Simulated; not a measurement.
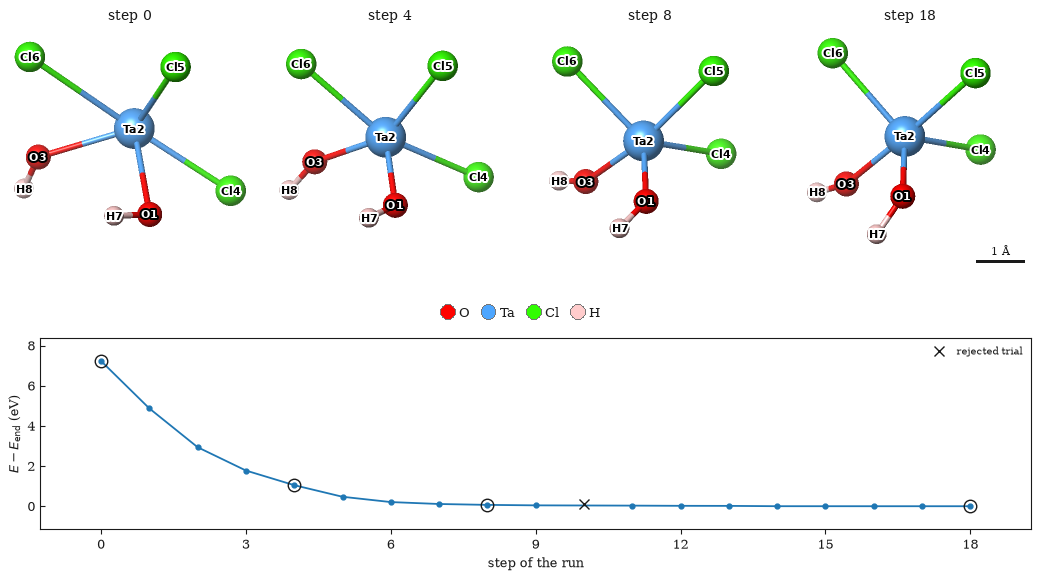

Frames of a relaxation of TaH$_{2}$O$_{2}$Cl$_{3}$ (coarse preliminary run), marked on the history of the run. The picture is a ball-and-stick view, seen at a tilt.

The start comes from a force field.

The calculation used RKS PBE-D4/def2-SVP. Set-up: force threshold 0.03 eV/Å; at most 200 steps.

> Describe the path.

The largest move after the best rigid fit is that of Cl4, 1.27 Å. By element the largest moves are Cl 1.27 Å, O 0.88 Å, Ta 0.77 Å, H 0.55 Å. Among the contacts that change: O1–Ta2 2.438 → 1.897 Å, Ta2–Cl6 2.864 → 2.337 Å, Ta2–Cl5 2.643 → 2.352 Å, Ta2–O3 2.149 → 1.901 Å. Bond angles that change, for instance: O1–Ta2–Cl4 63.6° → 117.9°, O3–Ta2–Cl5 125.0° → 177.1°, Cl4–Ta2–Cl6 165.8° → 123.1°. Over 17 accepted moves (18 points after the start) the energy falls by 7.234 eV. Largest force component: 7.5 eV/Å at the start, 0.01 eV/Å at the end. The line search rejected the trial step at point 10 of the run, counted from 0. From step 0 to 4: Ta2 moves most (0.58 Å), energy −6.185 eV. From step 4 to 8: Cl4 moves most (0.75 Å), energy −0.982 eV. From step 8 to 18: H7 moves most (0.52 Å), energy −0.067 eV.

Run time: a run of the calculation behind this (8 atoms in its input) took 36 s of wall time on 4 threads of Arm Neoverse V2. Command: `dft run in.yaml --threads 4 --pin off --events-out ev --progress --plain --max-ram 11315MiB`. The host was shared with other jobs. The program was a development build.
